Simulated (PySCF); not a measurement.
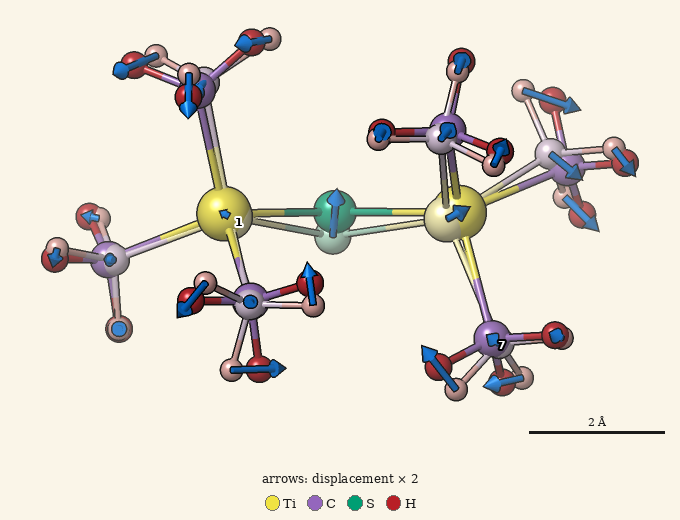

A relaxation of C$_{6}$H$_{18}$STi$_{2}$. The starting structure is drawn faded, the final one solid; blue arrows show the displacements, 2 times their true length. The two geometries are superimposed by the best rigid fit.

Style: ball-and-stick. Shown face on.

The start comes from GFN2-xTB. Its atoms were then displaced at random by about 0.03 Å.

Computed with PBE0-D3(BJ)/def2-SVP geometry optimisation, gas phase (PySCF 2.14.0, density-fitted response routines). 

### What did the optimiser do to the structure, and how much energy did it gain?

The energy falls by 26.4 kcal/mol in 19 geometry steps. The largest move after the best rigid fit is that of an H atom, 0.60 Å. Largest moves by element: H 0.60 Å, S 0.45 Å, C 0.33 Å, Ti 0.22 Å. Near-neighbour distances that change, for instance: S–Ti 2.407 → 2.278 Å, C–H 1.201 → 1.102 Å, C–Ti 2.137 → 2.051 Å, C–Ti 2.113 → 2.042 Å. Among the angles between lasting bonds that change: Ti–S–Ti 85.0° → 101.0°, S–Ti–C 127.3° → 113.3°, S–Ti–C 102.3° → 109.5°.

Time and hardware: the PBE0-D3(BJ)/def2-SVP geometry optimisation behind this (27 atoms in its input) needed 9.5 min of wall time on 2 threads of Intel Xeon Platinum 8559C, with a peak memory of 2 GiB. The host was shared, so the time is rough.
